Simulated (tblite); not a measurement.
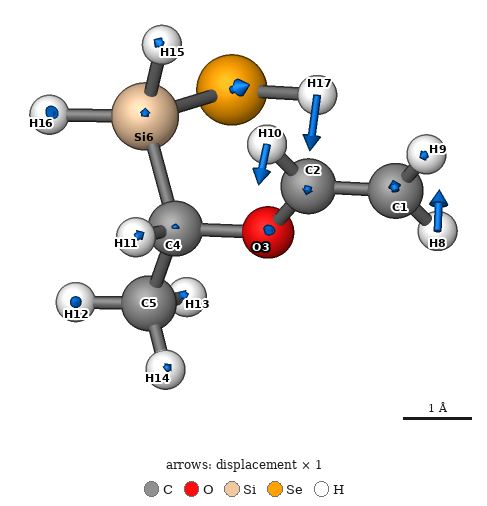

A relaxation of C4H10OSeSi. The starting structure is drawn; blue arrows show the displacements, at their true length. The two geometries are superimposed by the best rigid fit.

A ball-and-stick model, seen from a free direction.

All numbers below come from GFN2-xTB geometry optimisation, gas phase in tblite. 

Q: Atoms of which element are displaced furthest, and by how much?

A: Hydrogen: up to 0.86 Å, against 0.38 Å for selenium.

Q: What happened in the run?

A: The largest move after the best rigid fit is that of an H atom, 0.86 Å. Largest moves by element: H 0.86 Å, Se 0.38 Å, C 0.19 Å, O 0.18 Å, Si 0.13 Å. Near-neighbour distances that change, for instance: H–Se 1.533 → 1.434 Å, C–Si 1.888 → 1.927 Å, C–O 1.387 → 1.355 Å, C–H 1.116 → 1.088 Å. Among the angles between lasting bonds that change: C–O–C 123.6° → 117.4°, C–Si–Se 109.9° → 104.0°, O–C–H 119.2° → 115.7°. Among other motions, groups turn about Se–Si by about 45°. After 99 geometry steps the energy has fallen by 0.334 eV. Cost: 1.3 s on 1 thread of Arm Neoverse N1, with other jobs on the host.
